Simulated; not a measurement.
Molecular dynamics, with input and output: GaH₃SO (part 1 of 3)

System: GaH₃SO.
Method: RKS LDA/def2-SVP.

It belongs to a series of runs on one base structure; here: dynamics from the highest image of the converged band. Figures and captions count atoms from 1; the log counts them from 0 in places.

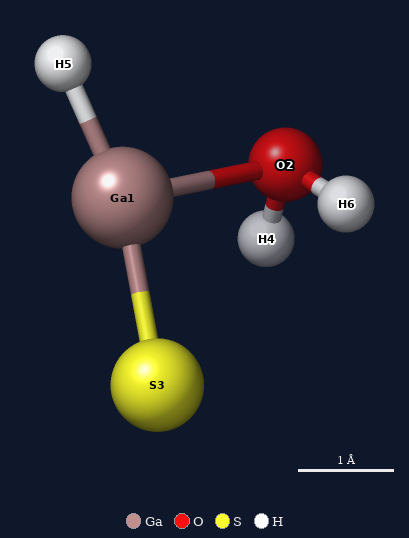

The structure as given in the input (ball-and-stick view, seen at a tilt; atoms are numbered from 1 in the order of the input). Sticks mark near contacts. Bond lengths as drawn: Ga–H 1.54 Å, Ga–O 2.18 Å, Ga–S 2.04 Å and H–O 0.99 Å.

**Input**
```yaml
crystal:
  periodic: [false, false, false]
  atoms:
    - { symbol: Ga, position_ang: [-1.013595, 0.089307, -0.324095] }
    - { symbol: O, position_ang: [1.040706, 0.511751, 0.274234] }
    - { symbol: S, position_ang: [-0.908677, -1.930871, -0.095252] }
    - { symbol: H, position_ang: [1.420437, -0.164951, -0.33767] }
    - { symbol: H, position_ang: [-1.511695, 1.520458, -0.617845] }
    - { symbol: H, position_ang: [0.972824, -0.025695, 1.100728] }
basis:
  gaussian: { orbitals: def2-SVP }
hamiltonian:
  xc: lda
md:
  timestep: 0.5
  n_steps: 200
  ensemble: nve
  temperature: 100.0
  initial_velocities: maxwell_boltzmann
  seed: 7971
```

Run on 2 threads of Arm Neoverse V1, 24 GiB of memory available, shared host.

Launched with:
```bash
dft run input.yaml --threads 2 --pin off --max-ram 3072MiB --backend cpu --events-out ev --progress --plain --runs-dir out
```

**Output**
```
Engine: dft, aarch64-unknown-linux-gnu
Functional definition: SPW92
  exchange = slater_x
  correlation = pw_c
877 factors; their error is unknown
mean field evaluation 1: about -65157.3182 eV, gradient 6.0e1 eV
mean field evaluation 2: about -65125.3514 eV, gradient 1.3e2 eV
mean field evaluation 4: about -65163.1978 eV, gradient 1.2e1 eV
mean field evaluation 8: about -65163.5732 eV, gradient 8.5e-2 eV
mean field evaluation 16: about -65163.5258 eV, gradient 4.9e-5 eV
mean field -65163.52583253 eV, -2394.7154049212 hartree, gradient 4.9e-5 eV, S^2 0.000000; 0 other end points of the search recorded, 0 dependent functions left out
the calculation of the forces begins
reference -65163.52586444 eV, -2394.7154060939 hartree; 29, 29 occupied and 50, 50 virtual orbitals, 877 factors
md step     0: t =     0.00 fs  T =   100.0 K  F+E_penalty+E_count = -65163.52583253 eV  E_kin = 0.051704 eV  conserved = -65163.47412853 eV  (26 SCF iters)
these checks for a lower state are left out or cut short: starts, cluster_reference, orbital_swaps, neighbouring_geometries, increment
877 factors; their error is unknown
mean field -65163.52539617 eV, -2394.7153888852 hartree, gradient 5.1e-5 eV, S^2 0.000000; 0 other end points of the search recorded, 0 dependent functions left out
the calculation of the forces begins
reference -65163.52542806 eV, -2394.7153900574 hartree; 29, 29 occupied and 50, 50 virtual orbitals, 877 factors
md step     1: t =     0.50 fs  T =    99.2 K  F+E_penalty+E_count = -65163.52539617 eV  E_kin = 0.051276 eV  conserved = -65163.47411970 eV  (27 SCF iters)
[... from here on the SCF iterations and repeated set-up lines of each step are left out, up to the last step ...]
md step     2: t =     1.00 fs  T =    96.9 K  F+E_penalty+E_count = -65163.52419281 eV  E_kin = 0.050099 eV  conserved = -65163.47409404 eV  (26 SCF iters)
md step     3: t =     1.50 fs  T =    93.9 K  F+E_penalty+E_count = -65163.52262491 eV  E_kin = 0.048563 eV  conserved = -65163.47406240 eV  (26 SCF iters)
md step     4: t =     2.00 fs  T =    91.2 K  F+E_penalty+E_count = -65163.52118498 eV  E_kin = 0.047146 eV  conserved = -65163.47403927 eV  (27 SCF iters)
md step     5: t =     2.50 fs  T =    89.3 K  F+E_penalty+E_count = -65163.52023270 eV  E_kin = 0.046197 eV  conserved = -65163.47403523 eV  (27 SCF iters)
md step     6: t =     3.00 fs  T =    88.5 K  F+E_penalty+E_count = -65163.51983232 eV  E_kin = 0.045781 eV  conserved = -65163.47405129 eV  (27 SCF iters)
md step     7: t =     3.50 fs  T =    88.3 K  F+E_penalty+E_count = -65163.51973864 eV  E_kin = 0.045661 eV  conserved = -65163.47407809 eV  (26 SCF iters)
md step     8: t =     4.00 fs  T =    87.9 K  F+E_penalty+E_count = -65163.51953872 eV  E_kin = 0.045437 eV  conserved = -65163.47410169 eV  (26 SCF iters)
md step     9: t =     4.50 fs  T =    86.6 K  F+E_penalty+E_count = -65163.51886671 eV  E_kin = 0.044756 eV  conserved = -65163.47411069 eV  (26 SCF iters)
md step    10: t =     5.00 fs  T =    84.1 K  F+E_penalty+E_count = -65163.51757924 eV  E_kin = 0.043478 eV  conserved = -65163.47410162 eV  (25 SCF iters)
md step    11: t =     5.50 fs  T =    80.7 K  F+E_penalty+E_count = -65163.51581164 eV  E_kin = 0.041732 eV  conserved = -65163.47407955 eV  (25 SCF iters)
md step    12: t =     6.00 fs  T =    77.1 K  F+E_penalty+E_count = -65163.51390458 eV  E_kin = 0.039850 eV  conserved = -65163.47405433 eV  (27 SCF iters)
md step    13: t =     6.50 fs  T =    73.9 K  F+E_penalty+E_count = -65163.51225031 eV  E_kin = 0.038214 eV  conserved = -65163.47403641 eV  (27 SCF iters)
md step    14: t =     7.00 fs  T =    71.7 K  F+E_penalty+E_count = -65163.51112749 eV  E_kin = 0.037094 eV  conserved = -65163.47403312 eV  (26 SCF iters)
md step    15: t =     7.50 fs  T =    70.7 K  F+E_penalty+E_count = -65163.51058708 eV  E_kin = 0.036541 eV  conserved = -65163.47404607 eV  (25 SCF iters)
md step    16: t =     8.00 fs  T =    70.3 K  F+E_penalty+E_count = -65163.51042778 eV  E_kin = 0.036357 eV  conserved = -65163.47407035 eV  (26 SCF iters)
md step    17: t =     8.50 fs  T =    70.0 K  F+E_penalty+E_count = -65163.51027056 eV  E_kin = 0.036174 eV  conserved = -65163.47409659 eV  (26 SCF iters)
md step    18: t =     9.00 fs  T =    68.8 K  F+E_penalty+E_count = -65163.50970876 eV  E_kin = 0.035595 eV  conserved = -65163.47411344 eV  (26 SCF iters)
md step    19: t =     9.50 fs  T =    66.5 K  F+E_penalty+E_count = -65163.50848523 eV  E_kin = 0.034373 eV  conserved = -65163.47411225 eV  (26 SCF iters)
md step    20: t =    10.00 fs  T =    62.9 K  F+E_penalty+E_count = -65163.50662560 eV  E_kin = 0.032534 eV  conserved = -65163.47409137 eV  (27 SCF iters)
md step    21: t =    10.50 fs  T =    58.8 K  F+E_penalty+E_count = -65163.50445990 eV  E_kin = 0.030402 eV  conserved = -65163.47405834 eV  (27 SCF iters)
md step    22: t =    11.00 fs  T =    55.1 K  F+E_penalty+E_count = -65163.50250325 eV  E_kin = 0.028476 eV  conserved = -65163.47402742 eV  (26 SCF iters)
md step    23: t =    11.50 fs  T =    52.7 K  F+E_penalty+E_count = -65163.50123529 eV  E_kin = 0.027223 eV  conserved = -65163.47401278 eV  (25 SCF iters)
md step    24: t =    12.00 fs  T =    52.0 K  F+E_penalty+E_count = -65163.50088295 eV  E_kin = 0.026862 eV  conserved = -65163.47402086 eV  (23 SCF iters)
md step    25: t =    12.50 fs  T =    52.8 K  F+E_penalty+E_count = -65163.50132263 eV  E_kin = 0.027276 eV  conserved = -65163.47404667 eV  (26 SCF iters)
md step    26: t =    13.00 fs  T =    54.3 K  F+E_penalty+E_count = -65163.50215611 eV  E_kin = 0.028079 eV  conserved = -65163.47407684 eV  (26 SCF iters)
md step    27: t =    13.50 fs  T =    55.7 K  F+E_penalty+E_count = -65163.50291535 eV  E_kin = 0.028818 eV  conserved = -65163.47409708 eV  (26 SCF iters)
md step    28: t =    14.00 fs  T =    56.4 K  F+E_penalty+E_count = -65163.50328296 eV  E_kin = 0.029184 eV  conserved = -65163.47409928 eV  (26 SCF iters)
md step    29: t =    14.50 fs  T =    56.4 K  F+E_penalty+E_count = -65163.50322027 eV  E_kin = 0.029136 eV  conserved = -65163.47408434 eV  (26 SCF iters)
md step    30: t =    15.00 fs  T =    55.9 K  F+E_penalty+E_count = -65163.50295620 eV  E_kin = 0.028896 eV  conserved = -65163.47406045 eV  (27 SCF iters)
md step    31: t =    15.50 fs  T =    55.7 K  F+E_penalty+E_count = -65163.50286173 eV  E_kin = 0.028823 eV  conserved = -65163.47403870 eV  (27 SCF iters)
md step    32: t =    16.00 fs  T =    56.6 K  F+E_penalty+E_count = -65163.50327638 eV  E_kin = 0.029248 eV  conserved = -65163.47402851 eV  (27 SCF iters)
md step    33: t =    16.50 fs  T =    58.7 K  F+E_penalty+E_count = -65163.50435912 eV  E_kin = 0.030325 eV  conserved = -65163.47403444 eV  (27 SCF iters)
md step    34: t =    17.00 fs  T =    61.8 K  F+E_penalty+E_count = -65163.50601628 eV  E_kin = 0.031962 eV  conserved = -65163.47405465 eV  (27 SCF iters)
md step    35: t =    17.50 fs  T =    65.5 K  F+E_penalty+E_count = -65163.50793049 eV  E_kin = 0.033849 eV  conserved = -65163.47408149 eV  (26 SCF iters)
md step    36: t =    18.00 fs  T =    68.8 K  F+E_penalty+E_count = -65163.50968219 eV  E_kin = 0.035578 eV  conserved = -65163.47410380 eV  (27 SCF iters)
md step    37: t =    18.50 fs  T =    71.2 K  F+E_penalty+E_count = -65163.51092441 eV  E_kin = 0.036813 eV  conserved = -65163.47411120 eV  (27 SCF iters)
md step    38: t =    19.00 fs  T =    72.4 K  F+E_penalty+E_count = -65163.51154390 eV  E_kin = 0.037445 eV  conserved = -65163.47409884 eV  (26 SCF iters)
md step    39: t =    19.50 fs  T =    72.8 K  F+E_penalty+E_count = -65163.51173365 eV  E_kin = 0.037663 eV  conserved = -65163.47407078 eV  (27 SCF iters)
md step    40: t =    20.00 fs  T =    73.3 K  F+E_penalty+E_count = -65163.51192624 eV  E_kin = 0.037887 eV  conserved = -65163.47403972 eV  (26 SCF iters)
md step    41: t =    20.50 fs  T =    74.6 K  F+E_penalty+E_count = -65163.51259908 eV  E_kin = 0.038578 eV  conserved = -65163.47402091 eV  (27 SCF iters)
md step    42: t =    21.00 fs  T =    77.4 K  F+E_penalty+E_count = -65163.51403988 eV  E_kin = 0.040016 eV  conserved = -65163.47402432 eV  (25 SCF iters)
md step    43: t =    21.50 fs  T =    81.5 K  F+E_penalty+E_count = -65163.51619572 eV  E_kin = 0.042147 eV  conserved = -65163.47404869 eV  (25 SCF iters)
md step    44: t =    22.00 fs  T =    86.3 K  F+E_penalty+E_count = -65163.51869221 eV  E_kin = 0.044610 eV  conserved = -65163.47408236 eV  (27 SCF iters)
md step    45: t =    22.50 fs  T =    90.7 K  F+E_penalty+E_count = -65163.52101217 eV  E_kin = 0.046902 eV  conserved = -65163.47410989 eV  (26 SCF iters)
md step    46: t =    23.00 fs  T =    94.0 K  F+E_penalty+E_count = -65163.52273286 eV  E_kin = 0.048613 eV  conserved = -65163.47411997 eV  (26 SCF iters)
md step    47: t =    23.50 fs  T =    95.9 K  F+E_penalty+E_count = -65163.52370079 eV  E_kin = 0.049590 eV  conserved = -65163.47411037 eV  (27 SCF iters)
md step    48: t =    24.00 fs  T =    96.7 K  F+E_penalty+E_count = -65163.52406907 eV  E_kin = 0.049982 eV  conserved = -65163.47408739 eV  (26 SCF iters)
md step    49: t =    24.50 fs  T =    97.0 K  F+E_penalty+E_count = -65163.52420133 eV  E_kin = 0.050139 eV  conserved = -65163.47406198 eV  (27 SCF iters)
md step    50: t =    25.00 fs  T =    97.6 K  F+E_penalty+E_count = -65163.52450033 eV  E_kin = 0.050455 eV  conserved = -65163.47404494 eV  (26 SCF iters)
md step    51: t =    25.50 fs  T =    99.0 K  F+E_penalty+E_count = -65163.52523729 eV  E_kin = 0.051194 eV  conserved = -65163.47404297 eV  (26 SCF iters)
md step    52: t =    26.00 fs  T =   101.3 K  F+E_penalty+E_count = -65163.52644480 eV  E_kin = 0.052388 eV  conserved = -65163.47405656 eV  (26 SCF iters)
md step    53: t =    26.50 fs  T =   104.1 K  F+E_penalty+E_count = -65163.52790819 eV  E_kin = 0.053828 eV  conserved = -65163.47407999 eV  (25 SCF iters)
md step    54: t =    27.00 fs  T =   106.7 K  F+E_penalty+E_count = -65163.52925736 eV  E_kin = 0.055154 eV  conserved = -65163.47410287 eV  (25 SCF iters)
md step    55: t =    27.50 fs  T =   108.3 K  F+E_penalty+E_count = -65163.53012989 eV  E_kin = 0.056016 eV  conserved = -65163.47411409 eV  (25 SCF iters)
md step    56: t =    28.00 fs  T =   108.8 K  F+E_penalty+E_count = -65163.53034465 eV  E_kin = 0.056238 eV  conserved = -65163.47410655 eV  (26 SCF iters)
md step    57: t =    28.50 fs  T =   108.2 K  F+E_penalty+E_count = -65163.53000962 eV  E_kin = 0.055928 eV  conserved = -65163.47408171 eV  (25 SCF iters)
md step    58: t =    29.00 fs  T =   107.2 K  F+E_penalty+E_count = -65163.52949959 eV  E_kin = 0.055450 eV  conserved = -65163.47404993 eV  (25 SCF iters)
md step    59: t =    29.50 fs  T =   106.9 K  F+E_penalty+E_count = -65163.52929523 eV  E_kin = 0.055269 eV  conserved = -65163.47402648 eV  (25 SCF iters)
md step    60: t =    30.00 fs  T =   107.8 K  F+E_penalty+E_count = -65163.52975022 eV  E_kin = 0.055727 eV  conserved = -65163.47402345 eV  (27 SCF iters)
md step    61: t =    30.50 fs  T =   110.0 K  F+E_penalty+E_count = -65163.53090879 eV  E_kin = 0.056866 eV  conserved = -65163.47404265 eV  (25 SCF iters)
md step    62: t =    31.00 fs  T =   113.0 K  F+E_penalty+E_count = -65163.53247893 eV  E_kin = 0.058404 eV  conserved = -65163.47407446 eV  (26 SCF iters)
md step    63: t =    31.50 fs  T =   115.8 K  F+E_penalty+E_count = -65163.53397868 eV  E_kin = 0.059875 eV  conserved = -65163.47410337 eV  (26 SCF iters)
md step    64: t =    32.00 fs  T =   117.7 K  F+E_penalty+E_count = -65163.53497259 eV  E_kin = 0.060856 eV  conserved = -65163.47411641 eV  (26 SCF iters)
md step    65: t =    32.50 fs  T =   118.3 K  F+E_penalty+E_count = -65163.53527163 eV  E_kin = 0.061163 eV  conserved = -65163.47410898 eV  (26 SCF iters)
md step    66: t =    33.00 fs  T =   117.8 K  F+E_penalty+E_count = -65163.53500536 eV  E_kin = 0.060920 eV  conserved = -65163.47408577 eV  (25 SCF iters)
md step    67: t =    33.50 fs  T =   117.0 K  F+E_penalty+E_count = -65163.53455032 eV  E_kin = 0.060493 eV  conserved = -65163.47405726 eV  (26 SCF iters)
md step    68: t =    34.00 fs  T =   116.7 K  F+E_penalty+E_count = -65163.53436517 eV  E_kin = 0.060330 eV  conserved = -65163.47403499 eV  (25 SCF iters)
md step    69: t =    34.50 fs  T =   117.6 K  F+E_penalty+E_count = -65163.53480861 eV  E_kin = 0.060782 eV  conserved = -65163.47402711 eV  (26 SCF iters)
md step    70: t =    35.00 fs  T =   119.9 K  F+E_penalty+E_count = -65163.53600961 eV  E_kin = 0.061974 eV  conserved = -65163.47403579 eV  (26 SCF iters)
md step    71: t =    35.50 fs  T =   123.3 K  F+E_penalty+E_count = -65163.53783223 eV  E_kin = 0.063776 eV  conserved = -65163.47405642 eV  (26 SCF iters)
md step    72: t =    36.00 fs  T =   127.4 K  F+E_penalty+E_count = -65163.53994648 eV  E_kin = 0.065867 eV  conserved = -65163.47407981 eV  (25 SCF iters)
md step    73: t =    36.50 fs  T =   131.3 K  F+E_penalty+E_count = -65163.54197899 eV  E_kin = 0.067884 eV  conserved = -65163.47409453 eV  (26 SCF iters)
md step    74: t =    37.00 fs  T =   134.6 K  F+E_penalty+E_count = -65163.54369114 eV  E_kin = 0.069599 eV  conserved = -65163.47409205 eV  (25 SCF iters)
md step    75: t =    37.50 fs  T =   137.4 K  F+E_penalty+E_count = -65163.54510770 eV  E_kin = 0.071036 eV  conserved = -65163.47407191 eV  (26 SCF iters)
md step    76: t =    38.00 fs  T =   140.2 K  F+E_penalty+E_count = -65163.54652411 eV  E_kin = 0.072481 eV  conserved = -65163.47404289 eV  (25 SCF iters)
md step    77: t =    38.50 fs  T =   143.8 K  F+E_penalty+E_count = -65163.54837183 eV  E_kin = 0.074352 eV  conserved = -65163.47401968 eV  (25 SCF iters)
md step    78: t =    39.00 fs  T =   148.9 K  F+E_penalty+E_count = -65163.55099498 eV  E_kin = 0.076980 eV  conserved = -65163.47401523 eV  (25 SCF iters)
md step    79: t =    39.50 fs  T =   155.5 K  F+E_penalty+E_count = -65163.55445555 eV  E_kin = 0.080422 eV  conserved = -65163.47403318 eV  (25 SCF iters)
md step    80: t =    40.00 fs  T =   163.3 K  F+E_penalty+E_count = -65163.55847996 eV  E_kin = 0.084415 eV  conserved = -65163.47406523 eV  (25 SCF iters)
md step    81: t =    40.50 fs  T =   171.1 K  F+E_penalty+E_count = -65163.56258270 eV  E_kin = 0.088486 eV  conserved = -65163.47409683 eV  (25 SCF iters)
md step    82: t =    41.00 fs  T =   178.3 K  F+E_penalty+E_count = -65163.56629289 eV  E_kin = 0.092179 eV  conserved = -65163.47411417 eV  (27 SCF iters)
md step    83: t =    41.50 fs  T =   184.2 K  F+E_penalty+E_count = -65163.56936333 eV  E_kin = 0.095252 eV  conserved = -65163.47411160 eV  (26 SCF iters)
md step    84: t =    42.00 fs  T =   189.1 K  F+E_penalty+E_count = -65163.57185893 eV  E_kin = 0.097766 eV  conserved = -65163.47409257 eV  (26 SCF iters)
md step    85: t =    42.50 fs  T =   193.5 K  F+E_penalty+E_count = -65163.57410166 eV  E_kin = 0.100034 eV  conserved = -65163.47406720 eV  (25 SCF iters)
md step    86: t =    43.00 fs  T =   198.2 K  F+E_penalty+E_count = -65163.57651405 eV  E_kin = 0.102467 eV  conserved = -65163.47404684 eV  (26 SCF iters)
md step    87: t =    43.50 fs  T =   203.8 K  F+E_penalty+E_count = -65163.57943853 eV  E_kin = 0.105399 eV  conserved = -65163.47403999 eV  (26 SCF iters)
md step    88: t =    44.00 fs  T =   210.7 K  F+E_penalty+E_count = -65163.58300160 eV  E_kin = 0.108952 eV  conserved = -65163.47404937 eV  (25 SCF iters)
md step    89: t =    44.50 fs  T =   218.5 K  F+E_penalty+E_count = -65163.58706802 eV  E_kin = 0.112997 eV  conserved = -65163.47407137 eV  (26 SCF iters)
md step    90: t =    45.00 fs  T =   226.7 K  F+E_penalty+E_count = -65163.59129711 eV  E_kin = 0.117200 eV  conserved = -65163.47409720 eV  (26 SCF iters)
md step    91: t =    45.50 fs  T =   234.3 K  F+E_penalty+E_count = -65163.59528138 eV  E_kin = 0.121165 eV  conserved = -65163.47411599 eV  (25 SCF iters)
md step    92: t =    46.00 fs  T =   241.0 K  F+E_penalty+E_count = -65163.59871707 eV  E_kin = 0.124598 eV  conserved = -65163.47411937 eV  (25 SCF iters)
md step    93: t =    46.50 fs  T =   246.5 K  F+E_penalty+E_count = -65163.60153464 eV  E_kin = 0.127429 eV  conserved = -65163.47410591 eV  (25 SCF iters)
md step    94: t =    47.00 fs  T =   251.1 K  F+E_penalty+E_count = -65163.60392093 eV  E_kin = 0.129838 eV  conserved = -65163.47408309 eV  (26 SCF iters)
md step    95: t =    47.50 fs  T =   255.6 K  F+E_penalty+E_count = -65163.60620570 eV  E_kin = 0.132141 eV  conserved = -65163.47406449 eV  (26 SCF iters)
md step    96: t =    48.00 fs  T =   260.3 K  F+E_penalty+E_count = -65163.60865742 eV  E_kin = 0.134595 eV  conserved = -65163.47406267 eV  (28 SCF iters)
md step    97: t =    48.50 fs  T =   265.4 K  F+E_penalty+E_count = -65163.61129674 eV  E_kin = 0.137215 eV  conserved = -65163.47408149 eV  (27 SCF iters)
md step    98: t =    49.00 fs  T =   270.2 K  F+E_penalty+E_count = -65163.61384024 eV  E_kin = 0.139727 eV  conserved = -65163.47411351 eV  (28 SCF iters)
md step    99: t =    49.50 fs  T =   274.0 K  F+E_penalty+E_count = -65163.61581500 eV  E_kin = 0.141671 eV  conserved = -65163.47414397 eV  (27 SCF iters)
md step   100: t =    50.00 fs  T =   275.8 K  F+E_penalty+E_count = -65163.61678269 eV  E_kin = 0.142624 eV  conserved = -65163.47415894 eV  (29 SCF iters)
md step   101: t =    50.50 fs  T =   275.4 K  F+E_penalty+E_count = -65163.61655138 eV  E_kin = 0.142399 eV  conserved = -65163.47415236 eV  (28 SCF iters)
md step   102: t =    51.00 fs  T =   273.0 K  F+E_penalty+E_count = -65163.61526909 eV  E_kin = 0.141142 eV  conserved = -65163.47412715 eV  (29 SCF iters)
md step   103: t =    51.50 fs  T =   269.4 K  F+E_penalty+E_count = -65163.61337023 eV  E_kin = 0.139276 eV  conserved = -65163.47409403 eV  (26 SCF iters)
md step   104: t =    52.00 fs  T =   265.6 K  F+E_penalty+E_count = -65163.61140959 eV  E_kin = 0.137344 eV  conserved = -65163.47406523 eV  (29 SCF iters)
md step   105: t =    52.50 fs  T =   262.7 K  F+E_penalty+E_count = -65163.60986600 eV  E_kin = 0.135816 eV  conserved = -65163.47405042 eV  (28 SCF iters)
md step   106: t =    53.00 fs  T =   261.0 K  F+E_penalty+E_count = -65163.60898830 eV  E_kin = 0.134935 eV  conserved = -65163.47405319 eV  (29 SCF iters)
md step   107: t =    53.50 fs  T =   260.5 K  F+E_penalty+E_count = -65163.60873558 eV  E_kin = 0.134665 eV  conserved = -65163.47407039 eV  (29 SCF iters)
```

The LDA/def2-SVP dynamics run behind this (6 atoms in its input) took 2.4 min (wall time) on 2 threads of Arm Neoverse V1. The machine was shared, and the program was a development build.
